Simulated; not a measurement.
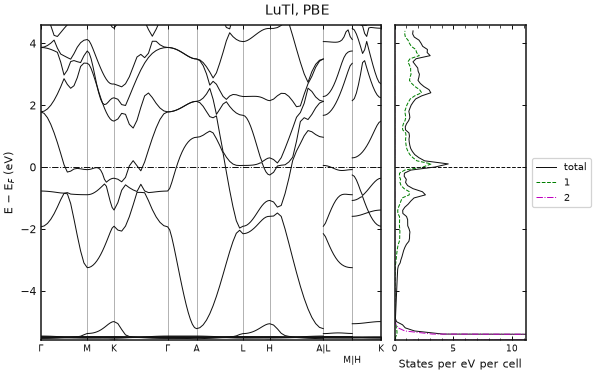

Band structure and density of states. Energies are counted from the Fermi level. The partial curves are projected on Löwdin-orthogonalised atomic shells.

Structure: LuTl, space group P-6m2, 2 atoms in the cell; a = 3.59 Å, b = 3.59 Å, c = 4.98 Å, α = 90.00°, β = 90.00°, γ = 120.00°.

Computed with an electronic-structure code: DFT PBE, scalar-relativistic, plane waves, PAW, no spin polarisation, 18×18×12 k mesh, 420 eV cutoff.

The numbered curves are projections. Which is which? The candidates: Lu 4f, Lu 5d.

Answer. 1 is Lu 5d; 2 is Lu 4f.

Does this material conduct, going by its bands?

Answer. A metal: 2 bands cross the Fermi level along this path.

The structure is an invented one, so it need not be a known or stable phase. Spin-orbit coupling is left out, which matters for Tl and Lu. The run has no spin polarisation, and a density of states this high at the Fermi level may favour a magnetic state.

Timing: the PBE single point behind this (2 atoms in its input) took 2 min on one thread of Arm Neoverse V2, with a peak memory of 0.63 GiB. The host was shared, so the time is rough. The program was a development build.
